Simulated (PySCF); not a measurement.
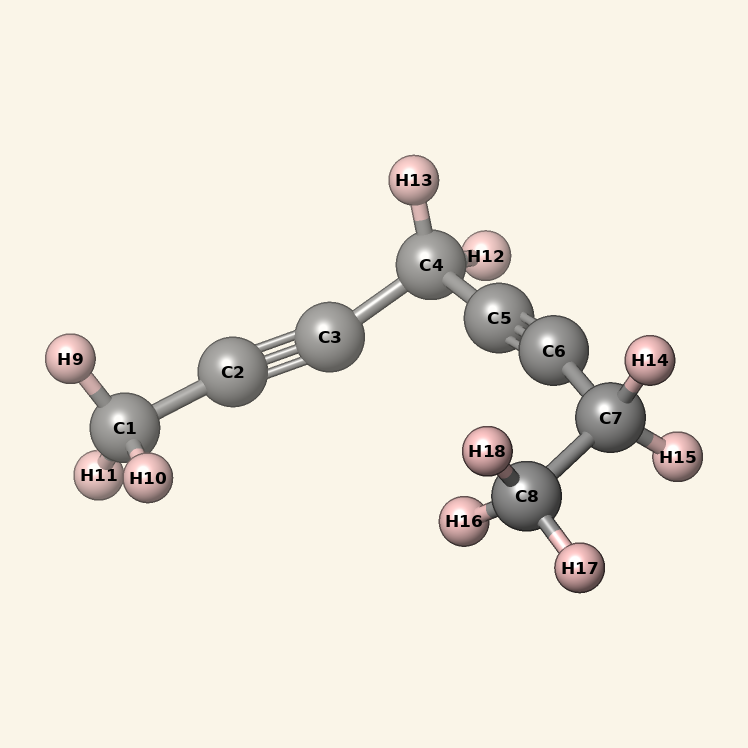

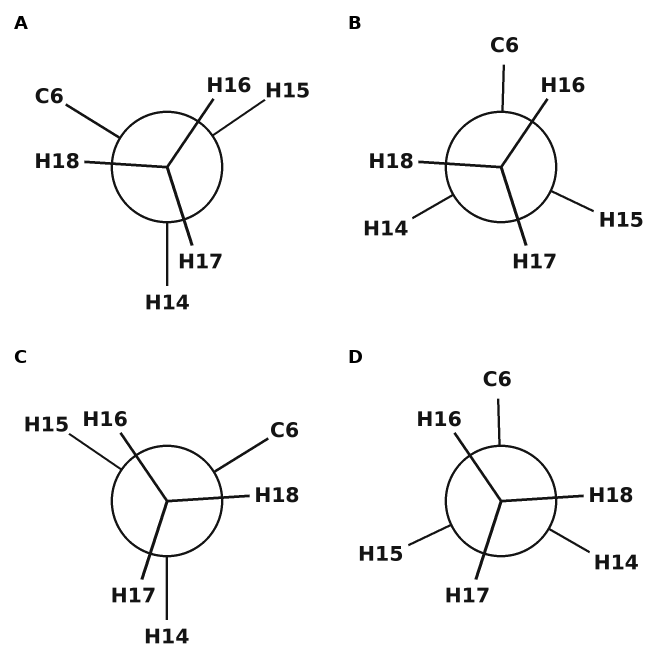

Depth is shown by fading: the farther an atom, the more it takes the colour of the background. Bonds that would overlap in a projection are set slightly apart. Geometry: a frame of a GFN2-xTB molecular-dynamics simulation, not a minimum.

Which Newman projection shows the view along C8–C7, with C8 in front?

Answer. D. The torsion angle H16–C8–C7–C6 is 33°, synclinal (gauche).

The PBE0/pcSseg-1 NMR shielding run behind this (18 atoms in its input) took 70 s of wall time on one thread (processor not recorded).
